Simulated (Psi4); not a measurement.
# CH2NOSn (SMILES O=C=[N][SnH2]): UHF/STO-3G

Aim: the vertical doublet–quartet gap of CH2NOSn at UHF/STO-3G, from 2 runs. 

Program for the calculation: Psi4 1.11.

2 further runs of the same task are left out: 2 set aside as unsound or not needed.

## 1. The structure to begin with

The species is CH2NOSn (6 atoms), meant as a doublet with charge 0. As SMILES, `O=C=[N][SnH2]`. The shape is that of a PBE0-D4/def2-TZVP optimisation.

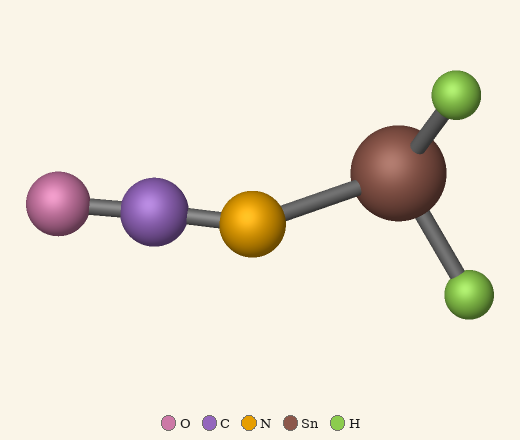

The structure, seen from a chosen angle (oxygen pink, carbon purple, nitrogen amber, tin brown, hydrogen green).

## 2. A single-point energy at UHF/STO-3G

Contents of calc.in:

```
memory 2200 MB

molecule system {
  0 2
  O      1.570300    -2.129800     1.227400
  C      1.069400    -1.201300     0.724700
  N      0.608600    -0.217300     0.215700
  Sn    -1.068500     0.526400    -0.649600
  H     -0.474600     1.299100    -2.067100
  H     -1.663100     1.659000     0.502600
  units angstrom
  symmetry c1
}

set reference uhf
set puream true
set e_convergence 1e-09
set d_convergence 1e-08
set scf_type pk
set maxiter 100

E, wfn = energy("scf/STO-3G", return_wfn=True)
oeprop(wfn, "WIBERG_LOWDIN_INDICES", "MULLIKEN_CHARGES", "QUADRUPOLE")
```

Launch:

```
$ psi4 -i calc.in -o calc.out -n 1
```

calc.out, cut to the lines that bear on the results:

```text
[...]
  Running in c1 symmetry.
[...]
  Nuclear repulsion =  282.966848168127683
[...]
  Multiplicity = 2
[...]
  Nalpha       = 37
  Nbeta        = 36
[...]
    Number of basis functions: 44
[...]
   @UHF iter   1: -6129.01409175427671   -3.92037e+00   1.44834e-02 DIIS/ADIIS
[...]
   @UHF iter  20: -6129.41211015629779   -4.54747e-12   7.35092e-09 DIIS
[...]
   @S^2 Observed:                7.542926448E-01
[...]
    Orbital Energies [Eh]
    ---------------------
    Alpha Occupied:
       1A   -1029.899435     2A   -153.531167     3A   -145.361231
       4A   -145.360394     5A   -145.360135     6A    -29.607857
       7A    -26.591282     8A    -26.589696     9A    -26.588738
      10A    -20.262775    11A    -18.192490    12A    -18.192146
      13A    -18.191603    14A    -18.190552    15A    -18.190517
      16A    -15.240427    17A    -11.151199    18A     -4.819592
      19A     -3.575313    20A     -3.571389    21A     -3.568419
      22A     -1.346757    23A     -1.117344    24A     -0.900704
      25A     -0.895601    26A     -0.892955    27A     -0.890004
      28A     -0.889670    29A     -0.629128    30A     -0.556664
      31A     -0.539496    32A     -0.535007    33A     -0.463759
      34A     -0.405364    35A     -0.318714    36A     -0.276167
[...]
  @UHF Final Energy: -6129.41211015629779
   => Energetics <=
    Nuclear Repulsion Energy =            282.9668481681276830
    One-Electron Energy =               -9039.3252318771101272
    Two-Electron Energy =                2626.9462735526844881
    Total Energy =                      -6129.4121101562977856
  UHF NO Occupations:
  HONO-2 :   35  A 1.9998218
  HONO-1 :   36  A 1.9983300
[...]
 Multipole Moments:
 ------------------------------------------------------------------------------------
     Multipole            Electronic (a.u.)      Nuclear  (a.u.)        Total (a.u.)
 ------------------------------------------------------------------------------------
 L = 1.  Multiply by 2.5417464519 to convert [e a0] to [Debye]
 Dipole X            :        -10.8058755            9.4406945           -1.3651810
 Dipole Y            :          6.0276688           -5.6303242            0.3973446
 Dipole Z            :         -6.5041493            5.7851497           -0.7189996
 Magnitude           :                                                    1.5932866
 L = 2.  Multiply by 1.3450342976 to convert [e a0^2] to [Debye ang]
 Quadrupole XX       :       -300.3223081          268.8519658          -31.4703423
 Quadrupole XY       :        237.6098717         -234.0371231            3.5727486
[...]
  Mulliken Charges: (a.u.)
   Center  Symbol    Alpha    Beta     Spin     Total
       1     O     4.17733  4.11062  0.06671 -0.28795
       2     C     2.83510  2.82931  0.00579  0.33559
       3     N     3.75117  3.78331 -0.03214 -0.53448
       4    SN    25.04480 24.11741  0.92739  0.83779
       5     H     0.59554  0.57991  0.01563 -0.17545
       6     H     0.59606  0.57944  0.01662 -0.17550
   Total alpha = 37.00000, Total beta = 36.00000, Total charge = -0.00000
  Wiberg Bond Indices using Orthogonal Lowdin Orbitals:
[...]
```

Run time: 1.4 s. Hardware: 1 thread of AMD EPYC 9R45 (Zen 5), shared host; peak memory 0.19 GiB.

## 3. The quartet: energy and gradient at UHF/STO-3G

Contents of job.in:

```
memory 2.2 GB

molecule mol {
  0 4
  O      2.96743693    -4.02473870     2.31944985
  C      2.02087312    -2.27012799     1.36948452
  N      1.15008732    -0.41063749     0.40761393
  Sn    -2.01917236     0.99475183    -1.22756609
  H     -0.89686402     2.45494321    -3.90625287
  H     -3.14280352     3.13505564     0.94977635
  units au
  symmetry c1
}

set {
  basis         STO-3G
  reference     uhf
  puream        true
  e_convergence 1e-09
  d_convergence 1e-08
  scf_type      pk
  maxiter       100
}

result = gradient("hf")
```

Launch:

```
$ psi4 -n 1 job.in job.out
```

job.out, cut to the lines that bear on the results:

```text
[...]
  Running in c1 symmetry.
[...]
  Nuclear repulsion =  282.966848429616391
[...]
  Multiplicity = 4
[...]
  Nalpha       = 38
  Nbeta        = 35
[...]
    Number of basis functions: 44
[...]
   @UHF iter   1: -6128.59390073239138   -3.50018e+00   1.51289e-02 ADIIS/DIIS
[...]
   @UHF iter  32: -6129.22010778274853   -1.90994e-11   8.82120e-09 DIIS
[...]
   @S^2 Observed:                3.835965738E+00
[...]
  @UHF Final Energy: -6129.22010778274853
   => Energetics <=
    Nuclear Repulsion Energy =            282.9668484296163911
    One-Electron Energy =               -9039.6469884265789005
    Two-Electron Energy =                2627.4600322142136974
    Total Energy =                      -6129.2201077827485278
  UHF NO Occupations:
  HONO-2 :   36  A 1.0000000
  HONO-1 :   37  A 1.0000000
[...]
 Multipole Moments:
 ------------------------------------------------------------------------------------
     Multipole            Electronic (a.u.)      Nuclear  (a.u.)        Total (a.u.)
 ------------------------------------------------------------------------------------
 L = 1.  Multiply by 2.5417464519 to convert [e a0] to [Debye]
 Dipole X            :        -10.4981497            9.4406945           -1.0574552
 Dipole Y            :          5.7370857           -5.6303242            0.1067615
 Dipole Z            :         -6.3555498            5.7851497           -0.5704001
 Magnitude           :                                                    1.2062196
[...]
  -Total Gradient:
     Atom            X                  Y                   Z
    ------   -----------------  -----------------  -----------------
       1       -0.099718017770     0.200034149299    -0.108054305329
       2        0.025007802643    -0.024714865447     0.019152587718
       3        0.060958756145    -0.179686840476     0.089150770087
       4        0.017504354027    -0.027574792327     0.005411178658
       5        0.007024074766     0.012524239858    -0.026185638550
       6       -0.010776970556     0.019418109535     0.020525406941
[...]
```

Run time: 2 s. Hardware: 1 thread of AMD EPYC 9R45 (Zen 5), shared host; peak memory 0.19 GiB.

## 4. Summary of results

Level: UHF/STO-3G.

| quantity | value |
| --- | --- |
| doublet: total energy | -6129.41211 Eh |
| doublet: dipole moment | 4.05 D |
| doublet: HOMO energy (highest over α and β) | -6.04 eV |
| doublet: LUMO energy (lowest over α and β) | 3.91 eV |
| doublet: ⟨S²⟩ | 0.754 |
| quartet: total energy | -6129.22011 Eh |
| quartet: dipole moment | 3.07 D |
| quartet: HOMO energy (highest over α and β) | -1.24 eV |
| quartet: LUMO energy (lowest over α and β) | 4.23 eV |
| quartet: ⟨S²⟩ | 3.836 |
| quartet: largest force on an atom | 12.766 eV/Å |
| vertical energy of the quartet above the doublet | 5.225 eV |

What this shows: At this shape the quartet lies 5.22 eV (120 kcal/mol) above the doublet. In a minimal basis such a difference can be off by several eV, whatever the method. Mulliken charges (doublet) run from -0.53 on N3 to +0.84 on Sn4; they depend strongly on the basis. Relativity is left out (doublet) although the molecule holds a heavy atom. Relativity is left out (quartet) although the molecule holds a heavy atom.
